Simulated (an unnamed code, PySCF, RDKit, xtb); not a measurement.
# Solving CuCClO, step by step, part 2 of 2

Only the formula CuCClO is given. Aim: find the structure of lowest free energy at 298.15 K, then its properties.

xtb, the unnamed code and PySCF; isolated molecules. The steps go on from the part before.

### Step 12. Density, orbitals and dipole (PBE0/def2-TZVPD)

Input file input.yaml:

```yaml
crystal:
  periodic: [false, false, false]
  atoms:
    - {symbol: C, position_ang: [0.000000, 0.000000, -1.144692]}
    - {symbol: Cl, position_ang: [0.000000, 0.000000, 2.752087]}
    - {symbol: Cu, position_ang: [0.000000, 0.000000, 0.667048]}
    - {symbol: O, position_ang: [0.000000, 0.000000, -2.274443]}
basis:
  gaussian:
    orbitals: def2-TZVPD
hamiltonian:
  xc: pbe0
output:
  forces: true
  orbitals: {seedname: orbitals}
```

On the command line:

```console
$ dft run input.yaml --threads 1 --pin off --max-ram 2610MiB --events-out events.jsonl --progress --plain --runs-dir runs
```

The program printed, cut to the lines that bear on the results:

```text
Warning: RAYON_NUM_THREADS=1 ignored (pool sized by the plan → 1); use --threads N
Functional definition: PBE0
  name "PBE0"
[...]
1214 factors; their error is unknown
[...]
mean field -60237.01699319 eV, -2213.6695443831 hartree, gradient 5.8e-5 eV, S^2 0.000000; 0 other end points of the search recorded, 0 dependent functions left out
[...]
reference -60237.01703608 eV, -2213.6695459592 hartree; 30, 30 occupied and 141, 141 virtual orbitals, 1214 factors
Total energy: -60237.01703608 eV, -2213.6695459592 hartree
Atom 0 at     0.000000     0.000000    -1.144692 Å, force    -0.000000    -0.000000    -0.633819 eV/Å
Atom 1 at     0.000000     0.000000     2.752087 Å, force    -0.000000     0.000000    -0.137385 eV/Å
Atom 2 at     0.000000     0.000000     0.667048 Å, force     0.000000    -0.000000     0.074140 eV/Å
Atom 3 at     0.000000     0.000000    -2.274443 Å, force     0.000000     0.000000     0.697065 eV/Å
Dipole moment:    -0.000000    -0.000000    -1.022366 e Å
```

Wall time 22 s (1 thread of AMD EPYC (Zen 3), shared host).

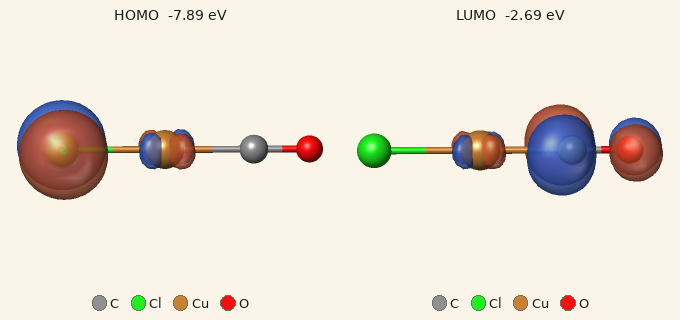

Frontier orbitals of this run, surfaces at ±0.2 Å^-3/2.

### Step 13. Frequencies after a tight-binding relaxation (GFN2-xTB)

Input file start.xyz:

```xyz
4
c413
C      0.000000     0.000000    -1.144692
Cl     0.000000     0.000000     2.752087
Cu     0.000000     0.000000     0.667048
O      0.000000     0.000000    -2.274443
```

On the command line:

```console
$ xtb start.xyz --gfn 2 --ohess tight
```

The program printed, cut to the lines that bear on the results:

```text
* xtb version 6.7.1
[...]
          :  # basis functions                  28          :
[...]
          :  # electrons                        28          :
[...]
          :  Hamiltonian                  GFN2-xTB          :
[...]
          :  net charge                          0          :
          :  unpaired electrons                  0          :
[...]
   *** convergence criteria satisfied after 15 iterations ***
[...]
   *** GEOMETRY OPTIMIZATION CONVERGED AFTER 6 ITERATIONS ***
[...]
   *** convergence criteria satisfied after 3 iterations ***
[...]
         ::                     SUMMARY                     ::
         :::::::::::::::::::::::::::::::::::::::::::::::::::::
         :: total energy             -14.637866423414 Eh    ::
         :: gradient norm              0.000064257568 Eh/a0 ::
         :: HOMO-LUMO gap              2.019043933613 eV    ::
         ::.................................................::
         :: SCC energy               -14.721989108742 Eh    ::
         :: -> isotropic ES            0.033852695532 Eh    ::
         :: -> anisotropic ES          0.001352449848 Eh    ::
         :: -> anisotropic XC         -0.007944706192 Eh    ::
         :: -> dispersion             -0.002084029261 Eh    ::
         :: repulsion energy           0.084122685327 Eh    ::
         :: add. restraining           0.000000000000 Eh    ::
         :: total charge               0.000000000000 e     ::
         :::::::::::::::::::::::::::::::::::::::::::::::::::::
[...]
        14        2.0000           -0.4097692             -11.1504 (HOMO)
        15                         -0.3355706              -9.1313 (LUMO)
[...]
     #   Z          covCN         q      C6AA      α(0)
     1   6 C        1.740     0.167    27.274     8.448
     2  17 Cl       0.804    -0.373   111.122    16.126
     3  29 Cu       1.689     0.241   145.494    27.466
     4   8 O        0.856    -0.034    15.579     5.292
[...]
molecular dipole:
                 x           y           z       tot (Debye)
 q only:       -0.000      -0.000      -1.776
   full:       -0.000      -0.000      -1.698       4.317
molecular quadrupole (traceless):
[...]
          | TOTAL ENERGY              -14.637866423414 Eh   |
          | TOTAL ENTHALPY            -14.623053451343 Eh   |
          | TOTAL FREE ENERGY         -14.656874278586 Eh   |
          | GRADIENT NORM               0.000063577157 Eh/α |
[...]
```

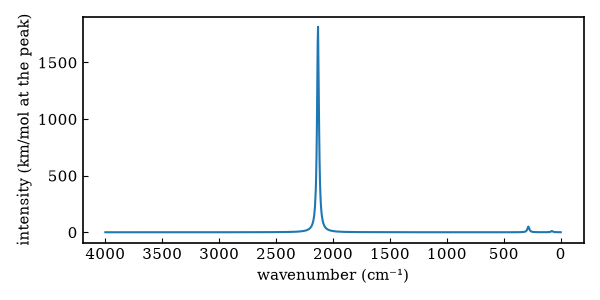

Harmonic infrared spectrum, unscaled, lines broadened by 10 cm⁻¹.

### Step 14. Electronic excitations (TD-CAM-B3LYP/def2-SVPD)

An in-house driver calls PySCF's response routines at TD-CAM-B3LYP/def2-SVPD; it has no typed input.

The program printed:

```text
coarse grid: 24120 points
cycle   1  E = -2213.0350320551  dE =  5.992e-01  |g| = 2.336e+00  |ddm| = 3.945e+00
cycle   2  E = -2211.8801337626  dE =  1.155e+00  |g| = 3.138e+00  |ddm| = 2.669e+01
cycle   3  E = -2213.6975625084  dE = -1.817e+00  |g| = 5.470e-01  |ddm| = 2.308e+01
cycle   4  E = -2213.7268144108  dE = -2.925e-02  |g| = 4.014e-01  |ddm| = 8.849e-01
cycle   5  E = -2213.7515439899  dE = -2.473e-02  |g| = 2.231e-02  |ddm| = 3.749e-01
cycle   6  E = -2213.7516425666  dE = -9.858e-05  |g| = 8.884e-03  |ddm| = 5.678e-02
cycle   7  E = -2213.7516536469  dE = -1.108e-05  |g| = 6.648e-03  |ddm| = 2.544e-02
cycle   8  E = -2213.7516596415  dE = -5.995e-06  |g| = 1.854e-03  |ddm| = 1.362e-02
final grid: 47200 points
cycle   9  E = -2213.7516087210  dE =  2.313e-06  |g| = 4.495e-03  |ddm| = 1.401e-02
cycle  10  E = -2213.7515933083  dE =  1.541e-05  |g| = 1.148e-02  |ddm| = 3.343e-02
cycle  11  E = -2213.7516115960  dE = -1.829e-05  |g| = 1.867e-04  |ddm| = 2.313e-02
cycle  12  E = -2213.7516116048  dE = -8.827e-09  |g| = 3.984e-05  |ddm| = 4.348e-04
cycle  13  E = -2213.7516116051  dE = -2.710e-10  |g| = 2.476e-05  |ddm| = 7.311e-05
converged SCF energy = -2213.7516116051

Static polarisability (au): isotropic 50.576, principal 37.688 37.688 76.353

Singlet excitations
state   eV       nm        f      main configurations
  1   4.3763    283.3   0.00000   H->L+1 0.37, H-1->L 0.37
  2   4.4671    277.5   0.00000   H-1->L 0.39, H->L+1 0.39
  3   4.4671    277.5   0.00000   H->L 0.39, H-1->L+1 0.39
  4   4.5914    270.0   0.02377   H-2->L+1 0.58, H-2->L 0.25, H-5->L+1 0.11
  5   4.5914    270.0   0.02377   H-2->L 0.58, H-2->L+1 0.25, H-5->L 0.11
  6   5.1706    239.8   0.00000   H-3->L+1 0.49, H-4->L 0.49
  7   5.1706    239.8   0.00000   H-3->L 0.49, H-4->L+1 0.49
  8   5.3031    233.8   0.24853   H->L 0.43, H-1->L+1 0.43

Triplet excitations (Tamm-Dancoff, eV): 4.1311 4.2358 4.2458
```

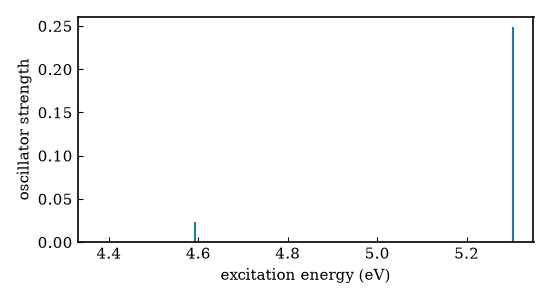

Vertical excitations as sticks.

The roots found:

| excited state | energy (eV) | strength |
| --- | --- | --- |
| 1 | 4.376 | 0.0000 |
| 2 | 4.467 | 0.0000 |
| 3 | 4.467 | 0.0000 |
| 4 | 4.591 | 0.0238 |
| 5 | 4.591 | 0.0238 |
| 6 | 5.171 | 0.0000 |
| 7 | 5.171 | 0.0000 |
| 8 | 5.303 | 0.2485 |

### Step 15. NMR shieldings (GIAO PBE0/pcSseg-1)

An in-house driver calls PySCF's response routines at GIAO PBE0/pcSseg-1; it has no typed input.

The program printed:

```text
coarse grid: 24120 points
cycle   1  E = -2210.6883463063  dE =  2.608e+00  |g| = 5.428e+00  |ddm| = 2.508e+00
cycle   2  E = -2194.0806673669  dE =  1.661e+01  |g| = 1.110e+01  |ddm| = 9.487e+00
cycle   3  E = -2206.9022085646  dE = -1.282e+01  |g| = 4.420e+00  |ddm| = 8.893e+00
cycle   4  E = -2199.1154745945  dE =  7.787e+00  |g| = 6.124e+00  |ddm| = 6.491e+00
cycle   5  E = -2213.0195283413  dE = -1.390e+01  |g| = 1.341e+00  |ddm| = 5.496e+00
cycle   6  E = -2212.8786496147  dE =  1.409e-01  |g| = 1.625e+00  |ddm| = 1.528e+00
cycle   7  E = -2213.3869619715  dE = -5.083e-01  |g| = 2.501e-01  |ddm| = 7.292e-01
cycle   8  E = -2213.3994829473  dE = -1.252e-02  |g| = 1.823e-01  |ddm| = 3.186e-01
cycle   9  E = -2213.4043096827  dE = -4.827e-03  |g| = 4.225e-02  |ddm| = 1.049e-01
cycle  10  E = -2213.4044646869  dE = -1.550e-04  |g| = 2.371e-02  |ddm| = 3.112e-02
cycle  11  E = -2213.4045489458  dE = -8.426e-05  |g| = 1.582e-03  |ddm| = 1.668e-02
cycle  12  E = -2213.4045495687  dE = -6.230e-07  |g| = 8.220e-04  |ddm| = 1.978e-03
final grid: 47200 points
cycle  13  E = -2213.4045787243  dE =  8.710e-07  |g| = 3.247e-03  |ddm| = 1.679e-03
cycle  14  E = -2213.4045667270  dE =  1.200e-05  |g| = 1.221e-02  |ddm| = 5.406e-03
cycle  15  E = -2213.4045796909  dE = -1.296e-05  |g| = 2.206e-04  |ddm| = 4.099e-03
cycle  16  E = -2213.4045796983  dE = -7.467e-09  |g| = 3.189e-05  |ddm| = 1.275e-04
cycle  17  E = -2213.4045796985  dE = -1.710e-10  |g| = 1.071e-05  |ddm| = 1.887e-05
converged SCF energy = -2213.4045796985

GIAO shielding tensors (ppm)
atom      isotropic    diamagn.    paramagn.     s11        s22        s33       span
  0 C       12.943     256.283    -243.340   -123.131   -123.131    285.090    408.221
  1 Cl    1025.776    1147.849    -122.073    960.902    960.902   1155.523    194.622
  2 Cu     830.380    2405.333   -1574.953     37.494     37.494   2416.151   2378.657
  3 O      -36.278     399.917    -436.195   -261.017   -261.017    413.201    674.218
```

Isotropic shieldings (absolute, not shifts):

| atoms | shielding (ppm) |
| --- | --- |
| C1 | 12.9 |
| Cl2 | 1025.8 |
| Cu3 | 830.4 |
| O4 | -36.3 |

### Step 16. The cation at the same geometry (PBE0/def2-TZVPD)

Edit input.yaml of step 12 so:

```diff
@@ -10,6 +10,7 @@
     orbitals: def2-TZVPD
+total_charge: 1
+magnetization:
+  spin_polarized: true
+  initial_magnetization: 1
 hamiltonian:
-  xc: pbe0
-output:
-  forces: true
-  orbitals: {seedname: orbitals}
+  xc: {name: PBE0}
```

On the command line:

```console
$ dft run input.yaml --threads 1 --pin off --max-ram 2610MiB --events-out events.jsonl --progress --plain --runs-dir runs
```

The program printed:

```text
Warning: RAYON_NUM_THREADS=1 ignored (pool sized by the plan → 1); use --threads N
[... 2 set-up lines as earlier in the session ...]
  parameter a = 0.25
  parameter kappa = 0.804
  parameter beta = 0.06672455060314922
  exchange = (1 - a)*pbe_x(kappa = kappa, mu = beta*pi^2/3) + a*exact_x
  correlation = pbe_c(beta = beta)
1214 factors; their error is unknown
mean field evaluation 1: about -60210.0873 eV, gradient 9.6e1 eV
mean field evaluation 2: about -59441.8226 eV, gradient 4.4e2 eV
mean field evaluation 4: about -60219.5005 eV, gradient 4.7e1 eV
mean field evaluation 8: about -60226.7005 eV, gradient 2.0e0 eV
mean field evaluation 16: about -60226.8630 eV, gradient 3.8e-4 eV
mean field evaluation 32: about -60226.2469 eV, gradient 1.3e1 eV
mean field -60226.86300084 eV, -2213.2963920467 hartree, gradient 6.5e-6 eV, S^2 0.755755; 4 other end points of the search recorded, 0 dependent functions left out
reference -60226.86305271 eV, -2213.2963939532 hartree; 30, 29 occupied and 141, 142 virtual orbitals, 1214 factors
Total energy: -60226.86305271 eV, -2213.2963939532 hartree
```

It took 93 s on 1 thread of AMD EPYC (Zen 3), shared host; peak memory 0.77 GiB.

Difference from the parent: 10.15 eV.

### Step 17. The anion at the same geometry (PBE0/def2-TZVPD)

Input file input.yaml:

```yaml
crystal:
  periodic: [false, false, false]
  atoms:
    - symbol: C
      position_ang: [0.000000, 0.000000, -1.144692]
    - symbol: Cl
      position_ang: [0.000000, 0.000000, 2.752087]
    - symbol: Cu
      position_ang: [0.000000, 0.000000, 0.667048]
    - symbol: O
      position_ang: [0.000000, 0.000000, -2.274443]
basis:
  gaussian:
    orbitals: def2-TZVPD
magnetization:
  spin_polarized: true
  initial_magnetization: 1
scf:
  lower_state_search: "off"
hamiltonian:
  xc: {name: PBE0}
total_charge: -1
```

On the command line:

```console
$ dft run input.yaml --threads 1 --pin off --max-ram 2610MiB --events-out events.jsonl --progress --plain --runs-dir runs
```

The program printed, cut to the lines that bear on the results:

```text
Warning: RAYON_NUM_THREADS=1 ignored (pool sized by the plan → 1); use --threads N
[... 2 set-up lines as earlier in the session ...]
[...]
1214 factors; their error is unknown
[...]
mean field -60237.59812957 eV, -2213.6909007512 hartree, gradient 5.6e-6 eV, S^2 0.753469; 0 other end points of the search recorded, 0 dependent functions left out
reference -60237.59816733 eV, -2213.6909021387 hartree; 31, 30 occupied and 140, 141 virtual orbitals, 1214 factors
Total energy: -60237.59816733 eV, -2213.6909021387 hartree
Checks for a lower state left out: stability, starts, cluster_reference, orbital_swaps, neighbouring_geometries, increment
```

It took 23 s on 1 thread of AMD EPYC (Zen 3), shared host; peak memory 0.45 GiB.

Parent less the species with the added electron: 0.58 eV.

### Step 18. The triplet at the same geometry (PBE0/def2-TZVPD)

Edit input.yaml of step 17 so:

```diff
@@ -16,7 +16,4 @@
   spin_polarized: true
-  initial_magnetization: 1
-scf:
-  lower_state_search: "off"
+  initial_magnetization: 2
 hamiltonian:
   xc: {name: PBE0}
-total_charge: -1
```

On the command line:

```console
$ dft run input.yaml --threads 1 --pin off --max-ram 2610MiB --events-out events.jsonl --progress --plain --runs-dir runs
```

The program printed, cut to the lines that bear on the results:

```text
Warning: RAYON_NUM_THREADS=1 ignored (pool sized by the plan → 1); use --threads N
[... 7 set-up lines as earlier in the session ...]
1214 factors; their error is unknown
mean field evaluation 1: about -60226.5089 eV, gradient 4.1e1 eV
mean field evaluation 2: about -60178.1847 eV, gradient 1.4e2 eV
mean field evaluation 4: about -60231.5709 eV, gradient 2.3e1 eV
mean field evaluation 8: about -60232.7148 eV, gradient 1.8e0 eV
mean field evaluation 16: about -60232.8770 eV, gradient 1.6e-3 eV
mean field evaluation 32: about -60232.9008 eV, gradient 9.7e-1 eV
mean field evaluation 64: about -60233.0699 eV, gradient 4.4e0 eV
mean field -60233.10872924 eV, -2213.5259183321 hartree, gradient 5.3e-6 eV, S^2 2.005190; 5 other end points of the search recorded, 0 dependent functions left out
reference -60233.10877897 eV, -2213.5259201596 hartree; 31, 29 occupied and 140, 142 virtual orbitals, 1214 factors
Total energy: -60233.10877897 eV, -2213.5259201596 hartree
```

It took 3.2 min on 1 thread of AMD EPYC (Zen 3), shared host; peak memory 0.72 GiB.

It lies 3.91 eV above the singlet.

### Step 19. Stability of the closed-shell solution (PBE0/def2-SVP)

Input file geometry.xyz:

```xyz
4
CClCuO
C      0.000000     0.000000    -1.144692
Cl     0.000000     0.000000     2.752087
Cu     0.000000     0.000000     0.667048
O      0.000000     0.000000    -2.274443
```

Input file job.py:

```python
from pyscf import gto, dft

molecule = gto.M(
    atom='geometry.xyz',
    spin=0,
    verbose=3,
    max_memory=1860,
    basis='def2-svp',
)

mf = dft.RKS(molecule, xc='pbe0')
mf = mf.density_fit(auxbasis='def2-universal-jkfit')
mf.grids.level = 3
mf.max_cycle = 100
mf.kernel()
if not mf.converged:
    mf = mf.newton().run(mf.mo_coeff, mf.mo_occ)

energy = mf.e_tot
print('Final energy', energy)
mo_i, mo_e, stable_i, stable_e = mf.stability(internal=True, external=True, return_status=True)
print('stable: internal', stable_i, 'external', stable_e)
```

On the command line:

```console
$ OMP_NUM_THREADS=1 python job.py
```

The program printed:

```text
converged SCF energy = -2213.12880636592
Final energy -2213.1288063659167
<class 'pyscf.df.df_jk.DFRKS'> wavefunction is stable in the internal stability analysis
<class 'pyscf.df.df_jk.DFRKS'> wavefunction is stable in the real -> complex stability analysis
<class 'pyscf.df.df_jk.DFRKS'> wavefunction is stable in the RHF/RKS -> UHF/UKS stability analysis
stable: internal True external True
```

### Step 20. Results

The summary covers parts 1 to 2.

| quantity | value |
| --- | --- |
| lowest structure found | [O][C][Cu][Cl] ‡, singlet, C∞v |
| next finalist | [C][O][Cu][Cl] ‡, singlet, 24.5 kcal/mol higher in G |
| share at equilibrium, among the finalists | 100.0 % |
| funnel | 21 starts, 10 minima at GFN2-xTB, 6 screening runs, 3 relaxed, 2 ranked |
| harmonic wavenumbers, lowest and highest (PBE0-D3(BJ)/def2-SVP) | 73 and 2274 cm⁻¹ |
| rotational constants, same geometry | 0.05081 cm⁻¹ |
| dipole moment (PBE0/def2-TZVPD) | 4.91 D |
| HOMO energy (PBE0/def2-TZVPD) | -7.89 eV |
| LUMO energy (PBE0/def2-TZVPD) | -2.69 eV |
| HOMO–LUMO gap (PBE0/def2-TZVPD) | 5.21 eV |
| lowest excitation (TD-CAM-B3LYP/def2-SVPD) | 4.38 eV (f = 0.000) |
| lowest triplet excitation, same level, Tamm-Dancoff | 4.13 eV |
| vertical ionisation energy | 10.15 eV |
| vertical electron affinity | 0.58 eV |
| vertical triplet less singlet | +3.91 eV |

In words: The lowest structure found is `[O][C][Cu][Cl]` ‡. Among the finalists first place is clear (24.5 kcal/mol); structures outside the list aren't covered. GFN2-xTB, r2SCAN-D4/def2-SVP, PBE0-D3(BJ)/def2-SVP, HF/def2-TZVP and MP2/def2-TZVP already put its bonding pattern lowest among the structures in one piece. A large T1 diagnostic among the finalists warns that one reference determinant may not suffice. It concerns: the winner; the finalist [C][O][Cu][Cl] ‡ (singlet). One minimum inside the window was never screened. Lowest found is not proven lowest: the search is finite, and each finalist counts with one conformer.

‡ marks the bonded skeleton alone, with all bonds drawn single: no Lewis structure was assigned that passes a check against the bond lengths.
